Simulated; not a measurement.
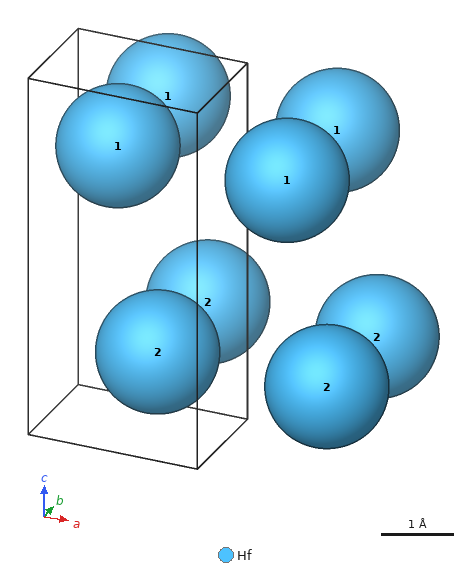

Starting structure of crystalline Hf (built on the hcp type). Style: spheres-only. Shown: the cell of the calculation, repeated 2 × 2 × 1 with one cell outlined, slightly off an axis.

Case: volume 22.599 Å^3/atom.

The calculation used DFT HSE06, scalar-relativistic, plane waves, PAW.

The input:
```yaml
crystal:
  lattice:
    - [3.2025600009, 0.0, 0.0]
    - [-1.6012800004, 2.773498318, 0.0]
    - [0.0, 0.0, 5.0886620765]
  atoms:
    - { symbol: Hf, position: [0.3333333333, 0.6666666667, 0.75] }
    - { symbol: Hf, position: [0.6666666667, 0.3333333333, 0.25] }
basis:
  ecutwfc: 600
  ecutrho_ratio: 5
kpoints:
  mp_grid: { grid: [8, 8, 4] }
hamiltonian:
  xc: hse06
scf:
  occupations: { method: gaussian, width: 0.05 }
output:
  forces: true
  stress: true
  eigenvalues: true
relax:
  f_tol: 0.01
  max_steps: 40
  cell: { stress_tol: 0.1, fix: [volume] }
```

Q: Predict the outcome.

A: The energy falls by 0.7 meV per atom in 1 accepted move (3 points after the start). All forces vanish by symmetry, so only the cell relaxes. The pressure goes from 0.15 to 0.20 GPa. The line search rejected the trial step at point 1 of the run. The SCF was repeated once at an unchanged geometry on a basis and grid sized afresh for the cell, which shifted the energy by less than 0.05 meV per atom at most. No atom moves by more than 0.005 Å relative to the cell. The drawn cell changes at constant volume: a = b 3.203 → 3.212 Å (+0.3 %), c 5.089 → 5.059 Å (−0.6 %). Among the contacts that change: Hf1–Hf1 3.203 → 3.212 Å, Hf1–Hf2 3.145 → 3.136 Å. The space group stays P6_3/mmc (No. 194). The run took about 6 core-minutes on a shared host.

History of the run:

```tsv
step	E − E(0), meV/atom	pressure, GPa	note
0	0.00	0.15	
1	0.03	0.25	rejected
2	-0.67	0.20	
3	-0.67	0.20	same geometry, new basis
```

The structure at the end:

```xyz
2
Lattice="3.2119 0.0000 0.0000 -1.6059 2.7816 0.0000 0.0000 0.0000 5.0592" Properties=species:S:1:pos:R:3 pbc="T T T"
Hf    0.0000    1.8544    3.7944
Hf    1.6059    0.9272    1.2648
```
